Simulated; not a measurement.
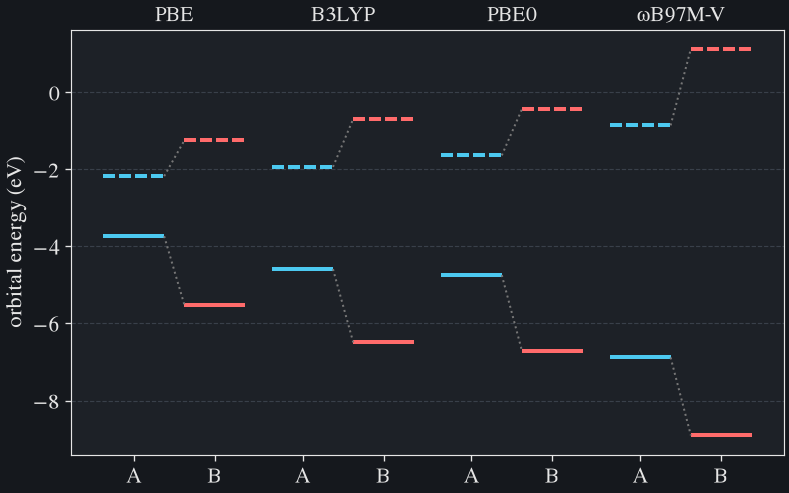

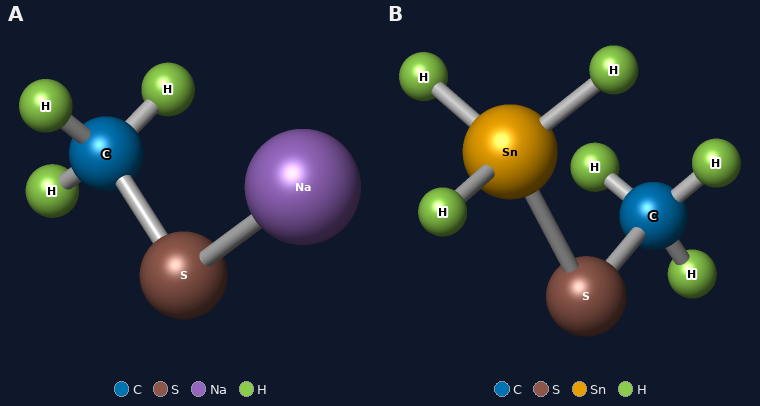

One change: A, CH₃NaS (SMILES C[S][Na]), becomes B, CH₆SSn (SMILES C[S][SnH3]). Na on S is replaced by SnH₃. HOMO (solid) and LUMO (dashed) computed in def2-TZVPP at PBE0-D4/def2-TZVP geometries, both minima by their frequencies, gas phase. Empty levels above zero depend strongly on the basis.

> What does the change do to HOMO and LUMO?

PBE: the HOMO falls by 1.79 eV, the LUMO rises by 0.93 eV, and the separation goes from 1.56 to 4.27 eV. B3LYP: the HOMO falls by 1.90 eV, the LUMO rises by 1.25 eV, and the separation goes from 2.65 to 5.80 eV. PBE0: the HOMO falls by 1.98 eV, the LUMO rises by 1.21 eV, and the separation goes from 3.11 to 6.29 eV. ωB97M-V: the HOMO falls by 2.02 eV, the LUMO rises by 1.98 eV, and the separation goes from 6.02 to 10.03 eV.

> Do the functionals agree on the effect?

They agree on the direction for both levels; the HOMO shift lies between −2.02 and −1.79 eV and the LUMO shift between 0.93 and 1.98 eV, while the separations themselves differ by up to 5.8 eV between functionals.

Known limits of this run: core potentials past krypton; spin-orbit coupling is left out, and with Sn it can shift these values.
